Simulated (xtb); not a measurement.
## Geometry relaxation, with input and output: CH5O3Sn (part 3 of 3)

CH5O3Sn, multiplicity 2, SMILES C[O][Sn]([OH])[OH]; GFN2-xTB (xtb 6.7.1 later snapshot). 

Geometry of the input (Å):
```
C  -0.3539  -1.7627  -0.7712
O  -0.5474  -1.0806  0.3012
Sn 0.7378  0.6374  1.1811
O  -0.4243  1.9925  1.8856
O  1.5512  1.5196  -0.5675
H  0.0095  -2.7816  -0.7059
H  0.2204  -1.2117  -1.6122
H  -1.4107  -1.9126  -1.3236
H  -1.2726  1.8474  2.3084
H  1.4908  2.4330  -0.5542
```

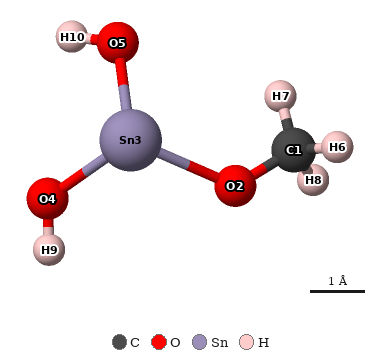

Figure 1. The geometry at step 4 of the log (ball-and-stick view, seen on its broad side; atoms are numbered from 1 in the order of the input).

The program's output, continued:
```
   *** convergence criteria satisfied after 3 iterations ***

         #    Occupation            Energy/Eh            Energy/eV
      -------------------------------------------------------------
         1        2.0000           -0.8428426             -22.9349
       ...           ...                  ...                  ...
        10        2.0000           -0.5125103             -13.9461
        11        2.0000           -0.4548324             -12.3766
        12        2.0000           -0.4484683             -12.2034
        13        2.0000           -0.4386630             -11.9366
        14        2.0000           -0.4310146             -11.7285
        15        2.0000           -0.4167576             -11.3406
        16        1.0000           -0.3957650             -10.7693 (HOMO)
        17                         -0.1596734              -4.3449 (LUMO)
        18                         -0.1444203              -3.9299
        19                         -0.1302421              -3.5441
        20                         -0.0870521              -2.3688
        21                         -0.0657417              -1.7889
       ...                                ...                  ...
        30                          0.4039677              10.9925
      -------------------------------------------------------------
                  HL-Gap            0.2360916 Eh            6.4244 eV
             Fermi-level           -0.3419903 Eh           -9.3060 eV

 SCC (total)                   0 d,  0 h,  0 min,  0.003 sec
 SCC setup                      ...        0 min,  0.000 sec (  1.594%)
 Dispersion                     ...        0 min,  0.000 sec (  0.915%)
 classical contributions        ...        0 min,  0.000 sec (  0.272%)
 integral evaluation            ...        0 min,  0.001 sec ( 20.111%)
 iterations                     ...        0 min,  0.001 sec ( 31.801%)
 molecular gradient             ...        0 min,  0.001 sec ( 39.965%)
 printout                       ...        0 min,  0.000 sec (  4.927%)

         :::::::::::::::::::::::::::::::::::::::::::::::::::::
         ::                     SUMMARY                     ::
         :::::::::::::::::::::::::::::::::::::::::::::::::::::
         :: total energy             -18.989969269226 Eh    ::
         :: gradient norm              0.000835841780 Eh/a0 ::
         :: HOMO-LUMO gap              6.424380693340 eV    ::
         ::.................................................::
         :: SCC energy               -19.083566375139 Eh    ::
         :: -> isotropic ES            0.057219101777 Eh    ::
         :: -> anisotropic ES          0.000012181964 Eh    ::
         :: -> anisotropic XC         -0.000142586927 Eh    ::
         :: -> dispersion             -0.005106695016 Eh    ::
         :: repulsion energy           0.093597105914 Eh    ::
         :: add. restraining           0.000000000000 Eh    ::
         :: total charge               0.000000000005 e     ::
         :::::::::::::::::::::::::::::::::::::::::::::::::::::

           -------------------------------------------------
          |                Property Printout                |
           -------------------------------------------------

    * Orbital Energies and Occupations

         #    Occupation            Energy/Eh            Energy/eV
      -------------------------------------------------------------
         1        2.0000           -0.8428426             -22.9349
       ...           ...                  ...                  ...
         4        2.0000           -0.6462423             -17.5851
         5        2.0000           -0.6137447             -16.7008
         6        2.0000           -0.5392312             -14.6732
         7        2.0000           -0.5352473             -14.5648
         8        2.0000           -0.5325155             -14.4905
         9        2.0000           -0.5302738             -14.4295
        10        2.0000           -0.5125103             -13.9461
        11        2.0000           -0.4548324             -12.3766
        12        2.0000           -0.4484683             -12.2034
        13        2.0000           -0.4386630             -11.9366
        14        2.0000           -0.4310146             -11.7285
        15        2.0000           -0.4167576             -11.3406
        16        1.0000           -0.3957650             -10.7693 (HOMO)
        17                         -0.1596734              -4.3449 (LUMO)
        18                         -0.1444203              -3.9299
        19                         -0.1302421              -3.5441
        20                         -0.0870521              -2.3688
        21                         -0.0657417              -1.7889
        22                         -0.0566939              -1.5427
        23                          0.0826322               2.2485
        24                          0.1012959               2.7564
        25                          0.1522464               4.1428
        26                          0.1707929               4.6475
        27                          0.2056301               5.5955
       ...                                ...                  ...
        30                          0.4039677              10.9925
      -------------------------------------------------------------
                  HL-Gap            0.2360916 Eh            6.4244 eV
             Fermi-level           -0.3419903 Eh           -9.3060 eV

     #   Z          covCN         q      C6AA      α(0)
     1   6          3.633     0.057    20.001     6.437
     2   8          1.538    -0.386    20.672     6.133
     3  50          2.200     0.559   416.035    43.087
     4   8          1.555    -0.521    23.421     6.529
     5   8          1.557    -0.517    23.339     6.518
     6   1          0.924     0.039     2.467     2.456
     7   1          0.924     0.064     2.149     2.293
     8   1          0.923     0.088     1.897     2.154
     9   1          0.807     0.305     0.705     1.319
    10   1          0.809     0.313     0.683     1.298

 Mol. C6AA /au·bohr⁶  :       1974.871143
 Mol. C8AA /au·bohr⁸  :     110794.377855
 Mol. α(0) /au        :         78.224768

Wiberg/Mayer (AO) data.
largest (>0.10) Wiberg bond orders for each atom

 ---------------------------------------------------------------------------
     #   Z sym  total        # sym  WBO       # sym  WBO       # sym  WBO
 ---------------------------------------------------------------------------
     1   6      3.962 --     2      1.103     6      0.974     7      0.943
                             8      0.897
     2   8      2.072 --     1      1.103     3      0.642     5      0.133
                             4      0.130
     3  50      2.624 --     5      0.965     4      0.947     2      0.642
     4   8      2.105 --     3      0.947     9      0.886     2      0.130
     5   8      2.117 --     3      0.965    10      0.880     2      0.133
     6   1      0.998 --     1      0.974
     7   1      0.995 --     1      0.943
     8   1      0.988 --     1      0.897
     9   1      0.907 --     4      0.886
    10   1      0.902 --     5      0.880
 ---------------------------------------------------------------------------

Topologies differ in total number of bonds
Writing topology from bond orders to xtbtopo.mol

molecular dipole:
                 x           y           z       tot (Debye)
 q only:        0.017      -0.481       0.139
   full:        0.165      -0.835       0.384       2.374
molecular quadrupole (traceless):
                xx          xy          yy          xz          yz          zz
 q only:       -1.104      -0.150      -1.398       2.456       1.549       2.502
  q+dip:       -0.366      -0.740      -2.677       3.605       0.204       3.043
   full:       -0.279      -0.482      -3.120       4.653       1.104       3.398

           -------------------------------------------------
          |                Geometry Summary                 |
           -------------------------------------------------

      molecular mass/u    :      183.7587670
   center of mass at/Å    :        0.5182674       0.4426405       0.8125129
  moments of inertia/u·Å² :        0.1292483E+03   0.2790660E+03   0.3362393E+03
rotational constants/cm⁻¹ :        0.1304283E+00   0.6040734E-01   0.5013581E-01

 * 6 selected distances

     #   Z          #   Z                                           value/Å
     1   6          2   8                                         1.3641474 (max)
     1   6          6   1                                         1.0975030
     1   6          7   1                                         1.0969808
     1   6          8   1                                         1.1015967
     4   8          9   1                                         0.9563042 (min)
     5   8         10   1                                         0.9574182

 * 3 distinct bonds (by element types)

   Z      Z             #   av. dist./Å        max./Å        min./Å
   1 H    6 C           3     1.0986935     1.1015967     1.0969808
   1 H    8 O           2     0.9568612     0.9574182     0.9563042
   6 C    8 O           1     1.3641474     1.3641474     1.3641474

optimized geometry written to: xtbopt.coord

           -------------------------------------------------
          | TOTAL ENERGY              -18.989969269226 Eh   |
          | GRADIENT NORM               0.000835841780 Eh/α |
          | HOMO-LUMO GAP               6.424380693340 eV   |
           -------------------------------------------------

------------------------------------------------------------------------
------------------------------------------------------------------------
 total:
 *  cpu-time:     0 d,  0 h,  0 min,  0.054 sec
 * ratio c/w:     1.000 speedup
 SCF:
 *  cpu-time:     0 d,  0 h,  0 min,  0.006 sec
 * ratio c/w:     1.000 speedup
 ANC optimizer:
 *  cpu-time:     0 d,  0 h,  0 min,  0.041 sec
 * ratio c/w:     1.000 speedup
```

Standard error:
```
normal termination of xtb
```

Trajectory as extended XYZ (Å, eV, eV/Å), 9 frames, from step=0 to step=8:
```
10
Properties=species:S:1:pos:R:3 step=0 energy=-516.26530
C    -0.3539   -1.7627   -0.7712
O    -0.5474   -1.0806    0.3012
Sn    0.7378    0.6374    1.1811
O    -0.4243    1.9925    1.8856
O     1.5512    1.5196   -0.5675
H     0.0095   -2.7816   -0.7059
H     0.2204   -1.2117   -1.6122
H    -1.4107   -1.9126   -1.3236
H    -1.2726    1.8474    2.3084
H     1.4908    2.4330   -0.5542
10
Properties=species:S:1:pos:R:3 step=1 energy=-516.61022
C    -0.3830   -1.7654   -0.7976
O    -0.5614   -1.0795    0.3082
Sn    0.7912    0.5665    1.1833
O    -0.4436    1.9932    1.8503
O     1.5479    1.5238   -0.5493
H     0.0367   -2.7739   -0.6925
H     0.2042   -1.2245   -1.5913
H    -1.4002   -1.8957   -1.3239
H    -1.2741    1.8660    2.3138
H     1.4831    2.4702   -0.5596
10
Properties=species:S:1:pos:R:3 step=2 energy=-516.72608
C    -0.3964   -1.7704   -0.8384
O    -0.5324   -1.1005    0.3243
Sn    0.7857    0.5451    1.1345
O    -0.4677    2.0255    1.8532
O     1.5979    1.5137   -0.5273
H     0.0386   -2.7772   -0.7055
H     0.1836   -1.2201   -1.5874
H    -1.3868   -1.8880   -1.2848
H    -1.2848    1.8805    2.3270
H     1.4633    2.4721   -0.5542
10
Properties=species:S:1:pos:R:3 step=3 energy=-516.73779
C    -0.3930   -1.7754   -0.8487
O    -0.5105   -1.1089    0.3303
Sn    0.7884    0.5403    1.1425
O    -0.4797    2.0446    1.8303
O     1.5622    1.5122   -0.5381
H     0.0402   -2.7797   -0.7156
H     0.1881   -1.2177   -1.5929
H    -1.4024   -1.8855   -1.2695
H    -1.2805    1.8821    2.3301
H     1.4882    2.4689   -0.5268
10
Properties=species:S:1:pos:R:3 step=4 energy=-516.74093
C    -0.3887   -1.7801   -0.8491
O    -0.5036   -1.1174    0.3385
Sn    0.7785    0.5417    1.1357
O    -0.4819    2.0581    1.8349
O     1.5757    1.5099   -0.5365
H     0.0441   -2.7815   -0.7214
H     0.1787   -1.2115   -1.5965
H    -1.4046   -1.8809   -1.2661
H    -1.2813    1.8794    2.3275
H     1.4840    2.4630   -0.5255
10
Properties=species:S:1:pos:R:3 step=5 energy=-516.74216
C    -0.3898   -1.7777   -0.8499
O    -0.5109   -1.1110    0.3358
Sn    0.7771    0.5440    1.1367
O    -0.4835    2.0654    1.8372
O     1.5846    1.5045   -0.5361
H     0.0483   -2.7745   -0.7184
H     0.1782   -1.2086   -1.5969
H    -1.4030   -1.8874   -1.2680
H    -1.2787    1.8701    2.3311
H     1.4787    2.4560   -0.5300
10
Properties=species:S:1:pos:R:3 step=6 energy=-516.74302
C    -0.3912   -1.7703   -0.8492
O    -0.5341   -1.0905    0.3248
Sn    0.7729    0.5446    1.1399
O    -0.4792    2.0751    1.8503
O     1.5960    1.4933   -0.5355
H     0.0631   -2.7574   -0.7041
H     0.1726   -1.2010   -1.5997
H    -1.3974   -1.9055   -1.2739
H    -1.2743    1.8497    2.3302
H     1.4725    2.4426   -0.5414
10
Properties=species:S:1:pos:R:3 step=7 energy=-516.74326
C    -0.3906   -1.7688   -0.8492
O    -0.5345   -1.0879    0.3236
Sn    0.7726    0.5441    1.1383
O    -0.4781    2.0721    1.8519
O     1.5913    1.4932   -0.5363
H     0.0651   -2.7558   -0.7022
H     0.1706   -1.2000   -1.6016
H    -1.3985   -1.9088   -1.2709
H    -1.2764    1.8489    2.3277
H     1.4795    2.4437   -0.5398
10
Properties=species:S:1:pos:R:3 step=8 energy=-516.74339
C    -0.3906   -1.7673   -0.8492
O    -0.5363   -1.0833    0.3221
Sn    0.7725    0.5432    1.1379
O    -0.4771    2.0701    1.8541
O     1.5875    1.4924   -0.5368
H     0.0706   -2.7518   -0.6992
H     0.1638   -1.1980   -1.6055
H    -1.3992   -1.9147   -1.2670
H    -1.2793    1.8454    2.3236
H     1.4890    2.4447   -0.5386
```

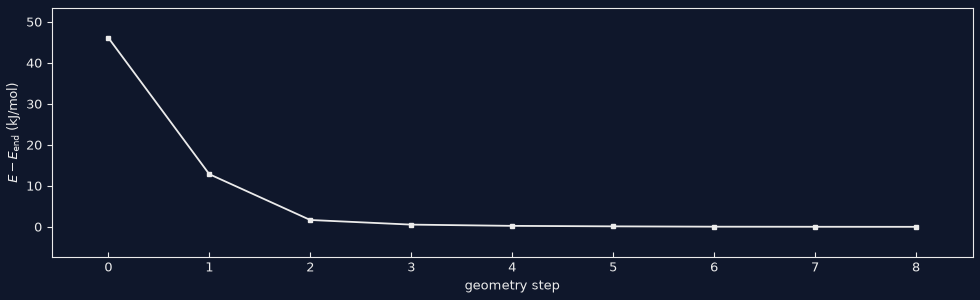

Figure 2. Progress of the relaxation, step by step (steps are counted from 0).

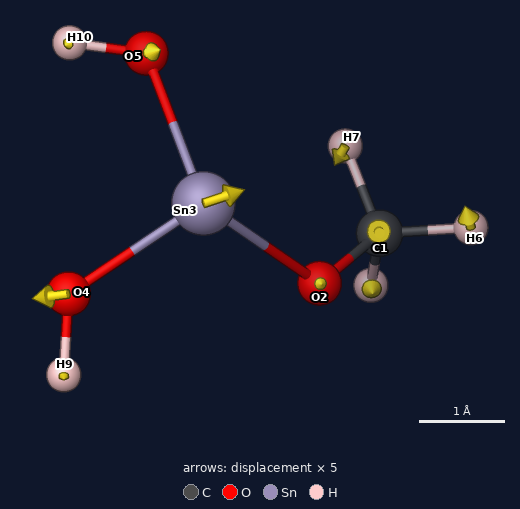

Figure 3. The starting structure with the displacements as yellow arrows, magnified 5 times (ball-and-stick view, seen at a tilt). The two geometries are laid on each other by the best rigid fit. After 8 geometry steps the energy has fallen by 46.1 kJ/mol. The atom that moves furthest after the best rigid fit is Sn3 (0.11 Å). Largest moves by element: Sn 0.11 Å, O 0.10 Å, C 0.09 Å, H 0.07 Å. Among the contacts that change: Sn3–O4 1.919 → 2.099 Å, C1–H8 1.202 → 1.102 Å, C1–O2 1.286 → 1.364 Å, O2–Sn3 2.319 → 2.241 Å. Among the angles that change: O2–C1–H6 119.9° → 112.2°, H6–C1–H8 101.8° → 108.5°, Sn3–O4–H9 126.2° → 119.7°. (Atoms are counted from 1 in the order of the input.)

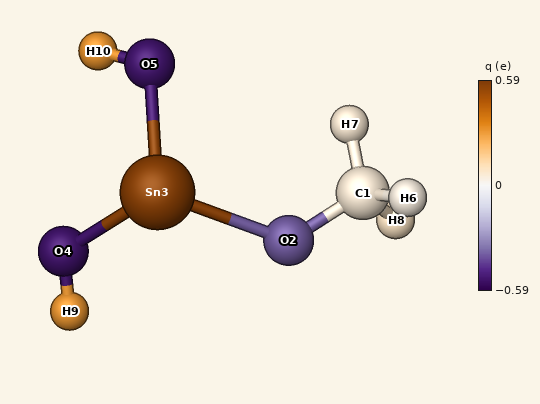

Figure 4. Mulliken charges, as the colour of each atom (ball-and-stick view, seen on its broad side; atoms are numbered from 1 in the order of the input). By element: C +0.06, O −0.52 to −0.39, Sn +0.56 and H +0.04 to +0.31 e.

Results in brief:

| quantity | value |
| --- | --- |
| outcome | converged |
| electrons treated | 31 |
| total energy | −18.989969 hartree |
| dispersion energy | −0.005107 hartree |
| basis functions | 31 |
| dipole moment | 2.37 D |
| peak memory | 0.073 GiB |

Remarks:

Settings noted for this run: method = gfn2-xtb; task = optimise; opt_level = normal; x = {}; partner = base. Also noted for this run: no spin polarisation: high-spin states lie too high.
